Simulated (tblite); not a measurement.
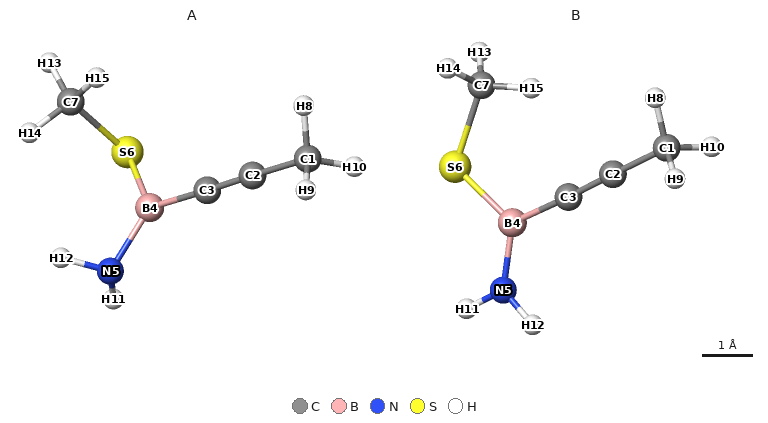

Two geometries of C4H8BNS, drawn at one scale. One is the start of a relaxation, the other its converged end. A ball-and-stick model, seen at a tilt.

All numbers below come from GFN2-xTB geometry optimisation, gas phase (tblite). 

Question: Which one is relaxed?

Answer: Structure B is the relaxed one. Over 163 geometry steps the energy falls by 145.1 kJ/mol. The largest move after the best rigid fit is that of H12, 2.24 Å. By element the largest moves are H 2.24 Å, S 1.36 Å, C 0.69 Å, N 0.58 Å, B 0.53 Å. Among the contacts that change: B4–N5 1.534 → 1.392 Å, B4–S6 1.885 → 1.821 Å, N5–H11 1.052 → 1.005 Å, N5–H12 1.043 → 1.005 Å. Bond angles that change, for instance: B4–N5–H11 106.3° → 122.9°, B4–N5–H12 107.4° → 123.5°, B4–S6–C7 94.4° → 103.7°. Groups turn about B4–S6 by about 85°, S6–C7 by about 40°.
